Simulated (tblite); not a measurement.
# Frequency calculation of BCl3

- system: BCl3, SMILES ClB(Cl)Cl
- method: GFN2-xTB harmonic vibrations, gas phase (tblite 0.8.0)

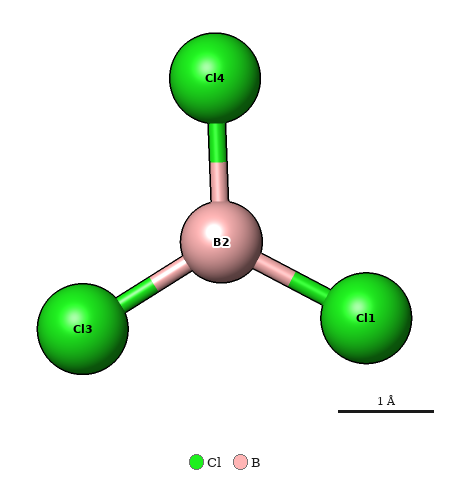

The input geometry (ball-and-stick view, seen on its broad side; atoms are numbered from 1 in the order of the input).

Input:
```
{"job": {"kind": "ir", "xc": "GFN2-xTB", "basis": "xTB"}, "charge": 0, "multiplicity": 1}
Cl    -0.854585    -1.491798    -0.009209
B      0.004605     0.002260    -0.012116
Cl    -0.857522     1.494808    -0.001524
Cl     1.727970     0.004276    -0.022858
```

The first line tells a small driver script what to run in tblite; the rest is the geometry in Å.

Machine: 1 CPU thread, shared host.

Launch command:
```bash
OMP_NUM_THREADS=1 python <driver script> task.json out
```

Log:
```
mode    cm-1     km/mol
  1     224.1      5.90
  2     224.5      5.78
  3     367.6     13.90
  4     427.1      0.00
  5     718.2     77.94
  6     718.5     77.77
ZPE 16.030  H(298)-E 30.893  G(298)-E -56.865 kJ/mol  S 294.34 J/(mol K)
```

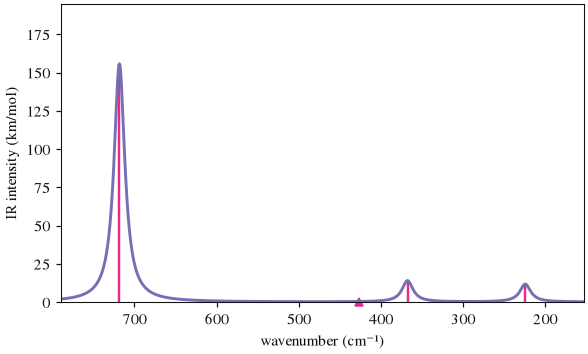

Harmonic infrared spectrum, unscaled: sticks (degenerate modes added up, dark ones marked on the axis) with a Lorentzian envelope of 16 cm⁻¹ full width, scaled to the tallest stick. 6 modes from 224 to 718 cm⁻¹, none imaginary. The strongest line is at 718 cm⁻¹ (156 km/mol). All modes, in cm⁻¹ (km/mol): 224 (5.9), 224 (5.8), 368 (13.9), 427 (0.0), 718 (78), 718 (78).

Key numbers:

```csv
quantity,value
outcome,converged
total energy,−407.3177 eV
zero-point energy,3.8310 kcal/mol
peak memory,0.19 GiB
```

Cost: the GFN2-xTB harmonic vibrations run behind this (4 atoms in its input) needed 0.11 s on one thread of Arm Neoverse V1. The machine was shared with other jobs, which can slow a run.
